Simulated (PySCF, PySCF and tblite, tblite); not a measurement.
# C6H12O2: conformers and averaged spectra, part 2 of 4

PySCF and tblite. Atoms count from 0. The steps go on from the part before.

## Step 8: DFT optimisation, start 4: PBE0-D3(BJ)/def2-SVP

The job: settings as JSON, then the geometry in Å.

```
{"job": {"kind": "geom", "xc": "PBE0", "basis": "def2-SVP", "d3": "d3bj", "grid": 1, "maxiter": 40}, "charge": 0, "multiplicity": 1}
C      2.611153    -0.401556    -0.402334
O      1.340529     0.045104    -0.795128
C      0.553813     0.610844     0.231002
C     -0.896757     0.599589    -0.260562
C     -1.398347    -0.841742    -0.303438
C     -1.222672    -1.480545     1.072788
O      0.124213    -1.457921     1.489247
C      0.631642    -0.151474     1.568653
H      3.148153     0.374664     0.158363
H      3.151392    -0.621476    -1.321680
H      2.560865    -1.310221     0.206890
H      0.886373     1.649121     0.415712
H     -1.508718     1.194237     0.420992
H     -0.939892     1.046765    -1.253714
H     -0.804569    -1.396912    -1.029647
H     -2.447848    -0.875987    -0.597521
H     -1.507020    -2.534566     1.057813
H     -1.847626    -0.951618     1.812034
H      1.665522    -0.252953     1.903889
H      0.074082     0.431807     2.320887
```

What it wrote:

```text
step      E/eV     max force
  0    -10492.01600   0.7803
  1    -10492.06638   0.3538
  2    -10492.06395   0.2823
  3    -10492.07356   0.1754
  4    -10492.07475   0.0535
  5    -10492.07497   0.1404
  6    -10492.07562   0.0313
  7    -10492.07608   0.0480
  8    -10492.07629   0.0504
  9    -10492.07658   0.0162
```

It took 1.8 min on 1 thread of Arm Neoverse V2, shared host; peak memory 0.74 GiB.

Relaxing gained 0.061 eV and moved the atoms by 0.15 Å on average (rms).

## Step 9: DFT optimisation, start 5: PBE0-D3(BJ)/def2-SVP

The job: settings as JSON, then the geometry in Å.

```
{"job": {"kind": "geom", "xc": "PBE0", "basis": "def2-SVP", "d3": "d3bj", "grid": 1, "maxiter": 40}, "charge": 0, "multiplicity": 1}
C      2.534954     0.590568    -0.449076
O      1.302418     0.057304    -0.853371
C      0.592273    -0.632011     0.154084
C     -0.099571     0.308343     1.152985
C     -1.203449     1.075627     0.430862
C     -2.165971     0.076166    -0.207072
O     -1.506030    -0.761931    -1.127797
C     -0.471667    -1.501737    -0.537341
H      2.421161     1.403254     0.277847
H      3.004685     0.984052    -1.348596
H      3.178069    -0.184403    -0.011568
H      1.285357    -1.301032     0.694849
H     -0.524683    -0.294369     1.958908
H      0.624743     0.995997     1.592290
H     -0.757934     1.684118    -0.357374
H     -1.742017     1.724639     1.122323
H     -2.942680     0.586750    -0.779930
H     -2.642450    -0.533254     0.579526
H     -0.011007    -2.065439    -1.350188
H     -0.881351    -2.201964     0.210160
```

What it wrote:

```text
step      E/eV     max force
  0    -10492.01334   0.8059
  1    -10492.05187   0.1540
  2    -10492.05362   0.0139
```

It took 34 s on 1 thread of Arm Neoverse V2, shared host; peak memory 0.73 GiB.

Gain 0.040 eV; displacement 0.03 Å root mean square.

## Step 10: Shieldings, conformer 1: PBE0/pcSseg-1

The job: settings as JSON, then the geometry in Å.

```
{"job": {"xc": "PBE0", "basis": "pcSseg-1", "kind": "nmr", "pop": true}, "charge": 0, "multiplicity": 1}
C     -2.872965    -0.319359    -0.037250
O     -1.817536     0.327883     0.605755
C     -0.557264     0.147403     0.018265
C      0.364715     1.244354     0.522112
C      1.788291     1.013692     0.029080
C      2.232975    -0.404481     0.348680
O      1.337052    -1.355831    -0.166946
C      0.044789    -1.218722     0.356632
H     -3.804989     0.002273     0.447590
H     -2.815002    -1.421701     0.033991
H     -2.926355    -0.051191    -1.110328
H     -0.635527     0.219476    -1.087543
H     -0.023382     2.226332     0.210761
H      0.333956     1.223684     1.625834
H      2.483149     1.737930     0.483425
H      1.836239     1.161404    -1.063096
H      2.325356    -0.528478     1.448699
H      3.214913    -0.625831    -0.094915
H      0.042992    -1.330697     1.461547
H     -0.556558    -2.037458    -0.065426
```

What it wrote:

```text
coarse grid: 16128 points
cycle   1  E = -385.6316304809  dE =  1.056e+00  |g| = 7.086e-01  |ddm| = 3.804e+00
cycle   2  E = -385.5516208273  dE =  8.001e-02  |g| = 9.876e-01  |ddm| = 1.528e+00
cycle   3  E = -385.7256219674  dE = -1.740e-01  |g| = 8.156e-02  |ddm| = 9.649e-01
cycle   4  E = -385.7266393346  dE = -1.017e-03  |g| = 3.498e-02  |ddm| = 7.085e-02
cycle   5  E = -385.7269255765  dE = -2.862e-04  |g| = 7.027e-03  |ddm| = 3.239e-02
cycle   6  E = -385.7269357211  dE = -1.014e-05  |g| = 1.422e-03  |ddm| = 6.673e-03
cycle   7  E = -385.7269361493  dE = -4.282e-07  |g| = 3.839e-04  |ddm| = 1.283e-03
final grid: 154128 points
cycle   8  E = -385.7977067371  dE = -4.435e-05  |g| = 1.414e-02  |ddm| = 3.111e-02
cycle   9  E = -385.7976686328  dE =  3.810e-05  |g| = 2.041e-02  |ddm| = 2.221e-02
cycle  10  E = -385.7977447670  dE = -7.613e-05  |g| = 1.302e-03  |ddm| = 1.371e-02
cycle  11  E = -385.7977451382  dE = -3.712e-07  |g| = 2.130e-04  |ddm| = 1.380e-03
cycle  12  E = -385.7977451476  dE = -9.397e-09  |g| = 4.735e-05  |ddm| = 2.339e-04
cycle  13  E = -385.7977451480  dE = -4.057e-10  |g| = 1.786e-05  |ddm| = 5.941e-05
converged SCF energy = -385.7977451480

GIAO shielding tensors (ppm)
atom      isotropic    diamagn.    paramagn.     s11        s22        s33       span
  0 C      127.313     243.056    -115.743     91.725    107.567    182.647     90.922
  1 O      301.004     396.124     -95.120    276.970    285.089    340.955     63.984
  2 C      108.402     248.725    -140.324     77.869     92.571    154.765     76.896
  3 C      151.462     246.453     -94.990    145.078    149.226    160.084     15.006
  4 C      156.730     248.747     -92.017    146.116    158.773    165.301     19.185
  5 C      115.987     243.467    -127.480     91.705    102.773    153.484     61.778
  6 O      291.117     395.922    -104.805    245.001    302.527    325.823     80.823
  7 C      113.356     247.133    -133.777     82.708    105.416    151.943     69.235
  8 H       27.667      27.264       0.403     23.633     24.997     34.369     10.737
  9 H       27.913      29.080      -1.167     23.120     26.169     34.450     11.329
 10 H       28.301      28.887      -0.586     24.583     25.774     34.546      9.962
 11 H       28.574      33.615      -5.040     25.938     29.457     30.328      4.391
 12 H       29.451      30.736      -1.285     25.115     27.995     35.244     10.128
 13 H       30.166      31.417      -1.252     26.869     29.146     34.482      7.613
 14 H       30.023      28.912       1.110     25.564     27.443     37.061     11.497
 15 H       29.773      30.419      -0.646     25.997     27.809     35.513      9.516
 16 H       28.288      28.877      -0.589     23.640     27.490     33.734     10.095
 17 H       27.566      27.644      -0.078     23.129     26.434     33.137     10.008
 18 H       28.620      31.077      -2.457     24.754     28.764     32.342      7.589
 19 H       27.071      30.930      -3.859     22.063     27.965     31.185      9.123
```

Run time: 29 s. Hardware: 1 thread of Arm Neoverse V2, shared host; peak memory 1 GiB.

In short: HOMO -6.95 eV, LUMO 1.48 eV; dipole 0.57 D.

Orbitals, density, ELF and potential are computed afterwards from the orbital file.

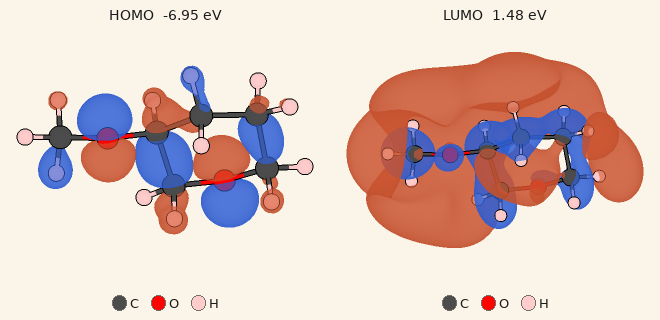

PBE0/pcSseg-1 orbitals near the gap, drawn at the value that encloses 70 % of each; the two colours are the two signs.

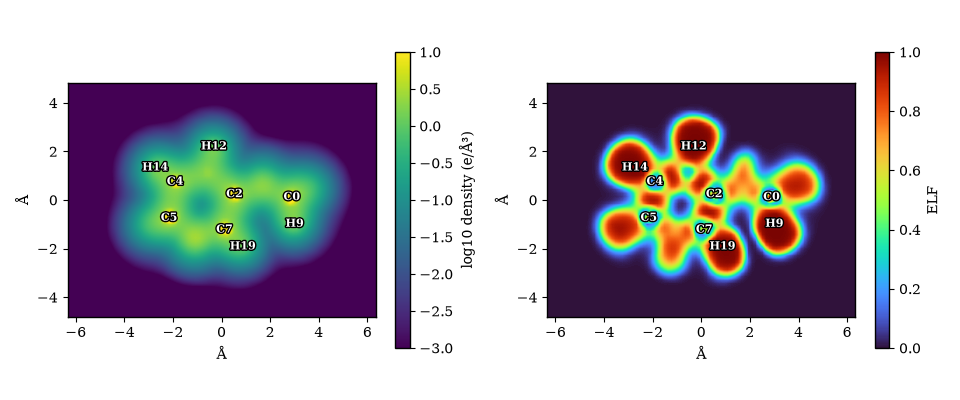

Density (left) and ELF (right) in a plane through or near 9 of the atoms.

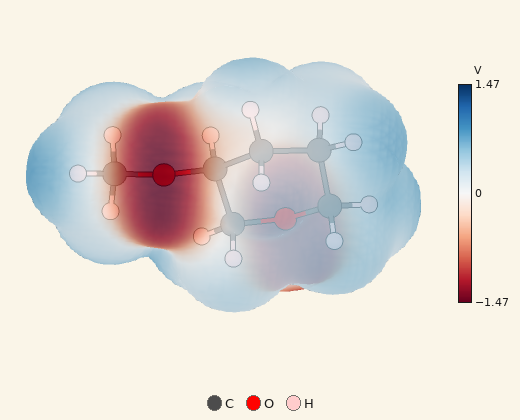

Electrostatic potential on the surface of density 0.002 e/bohr³; red is low, blue high. It runs from -1.47 V near O6 to 0.73 V near H19.

## Step 11: Single-point energy, conformer 1: PBE0/def2-TZVP

The job, as its differences from that of step 10:

```diff
@@ -1,2 +1,2 @@
-{"job": {"xc": "PBE0", "basis": "pcSseg-1", "kind": "nmr", "pop": true}, "charge": 0, "multiplicity": 1}
+{"job": {"xc": "PBE0", "basis": "def2-TZVP", "kind": "sp"}, "charge": 0, "multiplicity": 1}
 C     -2.872965    -0.319359    -0.037250
```

What it wrote:

```text
coarse grid: 16128 points
cycle   1  E = -385.8978151729  dE =  1.042e+00  |g| = 7.338e-01  |ddm| = 3.169e+00
cycle   2  E = -385.7946163568  dE =  1.032e-01  |g| = 1.066e+00  |ddm| = 2.515e+00
cycle   3  E = -385.9981735039  dE = -2.036e-01  |g| = 8.879e-02  |ddm| = 1.805e+00
cycle   4  E = -385.9993141721  dE = -1.141e-03  |g| = 4.055e-02  |ddm| = 8.118e-02
cycle   5  E = -385.9996869933  dE = -3.728e-04  |g| = 8.889e-03  |ddm| = 3.724e-02
cycle   6  E = -385.9997033186  dE = -1.633e-05  |g| = 1.739e-03  |ddm| = 9.871e-03
cycle   7  E = -385.9997039136  dE = -5.950e-07  |g| = 5.828e-04  |ddm| = 1.635e-03
final grid: 154128 points
cycle   8  E = -385.9870736410  dE = -1.086e-04  |g| = 1.383e-02  |ddm| = 1.023e-01
cycle   9  E = -385.9870372028  dE =  3.644e-05  |g| = 1.992e-02  |ddm| = 2.234e-02
cycle  10  E = -385.9871090514  dE = -7.185e-05  |g| = 1.514e-03  |ddm| = 1.463e-02
cycle  11  E = -385.9871095078  dE = -4.564e-07  |g| = 3.454e-04  |ddm| = 2.352e-03
cycle  12  E = -385.9871095339  dE = -2.610e-08  |g| = 7.991e-05  |ddm| = 5.708e-04
cycle  13  E = -385.9871095352  dE = -1.250e-09  |g| = 2.396e-05  |ddm| = 1.179e-04
cycle  14  E = -385.9871095353  dE = -1.224e-10  |g| = 4.967e-06  |ddm| = 2.618e-05
converged SCF energy = -385.9871095353
```

It took 23 s on 1 thread of Arm Neoverse V2, shared host; peak memory 1.2 GiB.

This run: HOMO -6.95 eV, LUMO 1.27 eV; dipole 0.56 D.

## Step 12: Shieldings, conformer 2: PBE0/pcSseg-1

The job: settings as JSON, then the geometry in Å.

```
{"job": {"xc": "PBE0", "basis": "pcSseg-1", "kind": "nmr", "pop": false}, "charge": 0, "multiplicity": 1}
C      2.831796    -0.186636     0.118602
O      1.748669     0.646837     0.392431
C      0.561074     0.319280    -0.275626
C     -0.147788    -0.899518     0.308709
C     -1.533330    -1.047719    -0.311113
C     -2.298999     0.261373    -0.207804
O     -1.585173     1.321167    -0.790147
C     -0.346791     1.539354    -0.174745
H      3.713095     0.235058     0.621931
H      3.042978    -0.243185    -0.967629
H      2.686235    -1.218531     0.490544
H      0.767115     0.134507    -1.351939
H      0.446588    -1.815115     0.160217
H     -0.232832    -0.742293     1.398813
H     -2.098388    -1.857149     0.178934
H     -1.440555    -1.318165    -1.376669
H     -2.512341     0.486486     0.859283
H     -3.263207     0.203513    -0.734267
H     -0.468965     1.791392     0.899764
H      0.125670     2.400026    -0.669504
```

What it wrote:

```text
coarse grid: 16128 points
cycle   1  E = -385.6312721829  dE =  1.059e+00  |g| = 7.067e-01  |ddm| = 3.816e+00
cycle   2  E = -385.5524347317  dE =  7.884e-02  |g| = 9.828e-01  |ddm| = 1.525e+00
cycle   3  E = -385.7248340862  dE = -1.724e-01  |g| = 8.351e-02  |ddm| = 9.742e-01
cycle   4  E = -385.7259046288  dE = -1.071e-03  |g| = 3.578e-02  |ddm| = 7.504e-02
cycle   5  E = -385.7262043019  dE = -2.997e-04  |g| = 7.215e-03  |ddm| = 3.373e-02
cycle   6  E = -385.7262151331  dE = -1.083e-05  |g| = 1.250e-03  |ddm| = 6.964e-03
cycle   7  E = -385.7262154615  dE = -3.285e-07  |g| = 3.872e-04  |ddm| = 1.216e-03
final grid: 154128 points
cycle   8  E = -385.7978727638  dE = -4.264e-05  |g| = 1.502e-02  |ddm| = 3.417e-02
cycle   9  E = -385.7978284593  dE =  4.430e-05  |g| = 2.186e-02  |ddm| = 2.380e-02
cycle  10  E = -385.7979149697  dE = -8.651e-05  |g| = 1.306e-03  |ddm| = 1.490e-02
cycle  11  E = -385.7979153469  dE = -3.772e-07  |g| = 2.217e-04  |ddm| = 1.403e-03
cycle  12  E = -385.7979153574  dE = -1.046e-08  |g| = 4.893e-05  |ddm| = 2.515e-04
cycle  13  E = -385.7979153578  dE = -4.347e-10  |g| = 1.875e-05  |ddm| = 6.010e-05
converged SCF energy = -385.7979153578

GIAO shielding tensors (ppm)
atom      isotropic    diamagn.    paramagn.     s11        s22        s33       span
  0 C      128.698     243.174    -114.477     92.847    110.968    182.278     89.430
  1 O      302.434     396.608     -94.175    258.673    296.209    352.420     93.747
  2 C      108.868     248.734    -139.866     79.459     92.315    154.830     75.371
  3 C      155.138     249.839     -94.701    138.184    157.524    169.707     31.523
  4 C      157.735     248.487     -90.751    146.784    159.653    166.769     19.985
  5 C      115.705     244.266    -128.561     91.807    102.439    152.868     61.060
  6 O      287.754     394.757    -107.003    245.705    298.527    319.029     73.323
  7 C      111.328     245.058    -133.730     86.213     97.191    150.581     64.367
  8 H       27.691      27.391       0.300     23.617     25.143     34.313     10.696
  9 H       28.418      28.685      -0.267     24.698     25.729     34.829     10.131
 10 H       27.816      29.532      -1.716     23.184     26.254     34.009     10.826
 11 H       28.522      33.369      -4.846     25.460     29.258     30.849      5.390
 12 H       29.045      32.207      -3.162     23.772     29.042     34.320     10.548
 13 H       30.457      32.317      -1.861     27.056     29.312     35.003      7.946
 14 H       29.991      29.506       0.485     25.477     27.535     36.961     11.484
 15 H       29.866      30.542      -0.676     25.958     27.921     35.719      9.760
 16 H       28.219      29.043      -0.824     23.595     27.462     33.599     10.004
 17 H       27.530      27.515       0.015     23.042     26.424     33.124     10.083
 18 H       28.438      30.430      -1.993     24.286     28.849     32.178      7.892
 19 H       27.445      29.395      -1.950     23.293     27.475     31.569      8.276
```

Run time: 21 s. Hardware: 1 thread of Arm Neoverse V2, shared host; peak memory 1.1 GiB.

Key values: HOMO -7.07 eV, LUMO 1.41 eV; dipole 2.02 D.

## Step 13: Single-point energy, conformer 2: PBE0/def2-TZVP

The job, as its differences from that of step 12:

```diff
@@ -1,2 +1,2 @@
-{"job": {"xc": "PBE0", "basis": "pcSseg-1", "kind": "nmr", "pop": false}, "charge": 0, "multiplicity": 1}
+{"job": {"xc": "PBE0", "basis": "def2-TZVP", "kind": "sp"}, "charge": 0, "multiplicity": 1}
 C      2.831796    -0.186636     0.118602
```

What it wrote:

```text
coarse grid: 16128 points
cycle   1  E = -385.8978813296  dE =  1.045e+00  |g| = 7.320e-01  |ddm| = 3.176e+00
cycle   2  E = -385.7961899187  dE =  1.017e-01  |g| = 1.061e+00  |ddm| = 2.334e+00
cycle   3  E = -385.9977220562  dE = -2.015e-01  |g| = 9.096e-02  |ddm| = 1.664e+00
cycle   4  E = -385.9989301367  dE = -1.208e-03  |g| = 4.150e-02  |ddm| = 8.381e-02
cycle   5  E = -385.9993215505  dE = -3.914e-04  |g| = 9.071e-03  |ddm| = 3.797e-02
cycle   6  E = -385.9993387611  dE = -1.721e-05  |g| = 1.550e-03  |ddm| = 9.763e-03
cycle   7  E = -385.9993392336  dE = -4.725e-07  |g| = 5.820e-04  |ddm| = 1.623e-03
final grid: 154128 points
cycle   8  E = -385.9871615883  dE = -1.054e-04  |g| = 1.461e-02  |ddm| = 9.307e-02
cycle   9  E = -385.9871193235  dE =  4.226e-05  |g| = 2.129e-02  |ddm| = 2.392e-02
cycle  10  E = -385.9872004568  dE = -8.113e-05  |g| = 1.524e-03  |ddm| = 1.558e-02
cycle  11  E = -385.9872009250  dE = -4.683e-07  |g| = 3.388e-04  |ddm| = 2.200e-03
cycle  12  E = -385.9872009506  dE = -2.559e-08  |g| = 7.947e-05  |ddm| = 4.857e-04
cycle  13  E = -385.9872009519  dE = -1.262e-09  |g| = 2.292e-05  |ddm| = 1.066e-04
cycle  14  E = -385.9872009520  dE = -1.146e-10  |g| = 5.126e-06  |ddm| = 2.641e-05
converged SCF energy = -385.9872009520
```

Wall time 23 s (1 thread of Arm Neoverse V2, shared host); peak memory 1.2 GiB.

This run: HOMO -7.07 eV, LUMO 1.18 eV; dipole 1.88 D.

## Step 14: Shieldings, conformer 3: PBE0/pcSseg-1

The job: settings as JSON, then the geometry in Å.

```
{"job": {"xc": "PBE0", "basis": "pcSseg-1", "kind": "nmr", "pop": false}, "charge": 0, "multiplicity": 1}
C      2.619494     0.169711     0.067672
O      1.728191     0.922003    -0.701483
C      0.352692     0.691242    -0.530573
C     -0.102186    -0.726991    -0.860495
C     -1.613910    -0.830060    -0.681987
C     -2.016652    -0.323292     0.694013
O     -1.557962     0.984626     0.920475
C     -0.160538     1.086370     0.856355
H      2.528911    -0.919101    -0.105550
H      2.518887     0.352556     1.154096
H      3.632522     0.473984    -0.230795
H     -0.131040     1.376687    -1.247053
H      0.206223    -0.991282    -1.884613
H      0.388751    -1.443845    -0.178670
H     -1.958197    -1.868337    -0.817684
H     -2.122622    -0.217943    -1.445878
H     -1.618475    -1.007039     1.474920
H     -3.110713    -0.296012     0.805199
H      0.304549     0.446134     1.635523
H      0.106925     2.131269     1.073493
```

What it wrote:

```text
coarse grid: 16128 points
cycle   1  E = -385.6254855903  dE =  1.050e+00  |g| = 7.133e-01  |ddm| = 3.807e+00
cycle   2  E = -385.5431893424  dE =  8.230e-02  |g| = 9.967e-01  |ddm| = 1.528e+00
cycle   3  E = -385.7204764446  dE = -1.773e-01  |g| = 8.690e-02  |ddm| = 9.736e-01
cycle   4  E = -385.7216528663  dE = -1.176e-03  |g| = 3.726e-02  |ddm| = 7.742e-02
cycle   5  E = -385.7219763638  dE = -3.235e-04  |g| = 7.087e-03  |ddm| = 3.430e-02
cycle   6  E = -385.7219864073  dE = -1.004e-05  |g| = 1.474e-03  |ddm| = 6.799e-03
cycle   7  E = -385.7219868338  dE = -4.266e-07  |g| = 4.595e-04  |ddm| = 1.374e-03
final grid: 154128 points
cycle   8  E = -385.7930126531  dE = -4.811e-05  |g| = 1.494e-02  |ddm| = 3.458e-02
cycle   9  E = -385.7929672556  dE =  4.540e-05  |g| = 2.191e-02  |ddm| = 2.315e-02
cycle  10  E = -385.7930547918  dE = -8.754e-05  |g| = 1.324e-03  |ddm| = 1.456e-02
cycle  11  E = -385.7930551806  dE = -3.888e-07  |g| = 2.486e-04  |ddm| = 1.507e-03
cycle  12  E = -385.7930551933  dE = -1.278e-08  |g| = 5.409e-05  |ddm| = 2.674e-04
cycle  13  E = -385.7930551939  dE = -5.879e-10  |g| = 1.541e-05  |ddm| = 7.410e-05
converged SCF energy = -385.7930551939

GIAO shielding tensors (ppm)
atom      isotropic    diamagn.    paramagn.     s11        s22        s33       span
  0 C      135.014     244.746    -109.732    108.874    114.804    181.365     72.491
  1 O      309.378     394.115     -84.736    259.157    303.901    365.077    105.920
  2 C      112.254     246.901    -134.647     87.716     93.766    155.281     67.565
  3 C      157.056     249.871     -92.815    147.014    155.858    168.295     21.280
  4 C      156.060     248.427     -92.367    145.839    157.497    164.843     19.004
  5 C      116.006     244.666    -128.660     91.399    103.504    153.113     61.714
  6 O      292.533     394.986    -102.453    252.696    293.915    330.987     78.291
  7 C      114.297     247.988    -133.691     95.480     97.291    150.121     54.640
  8 H       28.081      29.875      -1.794     23.655     26.806     33.783     10.128
  9 H       28.334      29.642      -1.308     23.500     26.880     34.623     11.123
 10 H       27.959      27.531       0.427     23.886     25.455     34.535     10.649
 11 H       27.921      31.693      -3.771     23.686     29.147     30.932      7.246
 12 H       29.689      31.127      -1.438     24.961     28.009     36.096     11.136
 13 H       29.619      32.527      -2.908     25.605     29.590     33.661      8.056
 14 H       29.912      29.366       0.546     25.393     27.435     36.909     11.517
 15 H       29.717      30.042      -0.325     25.906     27.698     35.549      9.643
 16 H       28.371      29.566      -1.195     23.848     27.623     33.643      9.795
 17 H       27.600      27.736      -0.136     23.189     26.471     33.140      9.951
 18 H       27.899      31.546      -3.647     22.617     29.139     31.942      9.326
 19 H       27.479      29.828      -2.349     23.073     27.592     31.771      8.698
```

Run time: 21 s. Hardware: 1 thread of Arm Neoverse V2, shared host; peak memory 1.1 GiB.

In short: HOMO -6.87 eV, LUMO 1.44 eV; dipole 2.04 D.

## Step 15: Single-point energy, conformer 3: PBE0/def2-TZVP

The job, as its differences from that of step 14:

```diff
@@ -1,2 +1,2 @@
-{"job": {"xc": "PBE0", "basis": "pcSseg-1", "kind": "nmr", "pop": false}, "charge": 0, "multiplicity": 1}
+{"job": {"xc": "PBE0", "basis": "def2-TZVP", "kind": "sp"}, "charge": 0, "multiplicity": 1}
 C      2.619494     0.169711     0.067672
```

What it wrote:

```text
coarse grid: 16128 points
cycle   1  E = -385.8924545646  dE =  1.035e+00  |g| = 7.379e-01  |ddm| = 3.191e+00
cycle   2  E = -385.7869421085  dE =  1.055e-01  |g| = 1.075e+00  |ddm| = 2.114e+00
cycle   3  E = -385.9935510379  dE = -2.066e-01  |g| = 9.440e-02  |ddm| = 1.491e+00
cycle   4  E = -385.9948626300  dE = -1.312e-03  |g| = 4.348e-02  |ddm| = 8.618e-02
cycle   5  E = -385.9952900612  dE = -4.274e-04  |g| = 8.967e-03  |ddm| = 4.111e-02
cycle   6  E = -385.9953060656  dE = -1.600e-05  |g| = 1.896e-03  |ddm| = 1.079e-02
cycle   7  E = -385.9953067048  dE = -6.391e-07  |g| = 6.877e-04  |ddm| = 1.786e-03
final grid: 154128 points
cycle   8  E = -385.9826020709  dE = -1.166e-04  |g| = 1.450e-02  |ddm| = 1.664e-01
cycle   9  E = -385.9825588805  dE =  4.319e-05  |g| = 2.128e-02  |ddm| = 2.356e-02
cycle  10  E = -385.9826408500  dE = -8.197e-05  |g| = 1.542e-03  |ddm| = 1.340e-02
cycle  11  E = -385.9826413314  dE = -4.814e-07  |g| = 3.728e-04  |ddm| = 2.124e-03
cycle  12  E = -385.9826413615  dE = -3.010e-08  |g| = 9.157e-05  |ddm| = 6.458e-04
cycle  13  E = -385.9826413632  dE = -1.723e-09  |g| = 2.217e-05  |ddm| = 1.344e-04
cycle  14  E = -385.9826413633  dE = -1.043e-10  |g| = 5.908e-06  |ddm| = 2.757e-05
converged SCF energy = -385.9826413633
```

Run time: 24 s. Hardware: 1 thread of Arm Neoverse V2, shared host; peak memory 1.2 GiB.

In short: HOMO -6.87 eV, LUMO 1.19 eV; dipole 1.89 D.

(Part 2 of 4 ends here.)
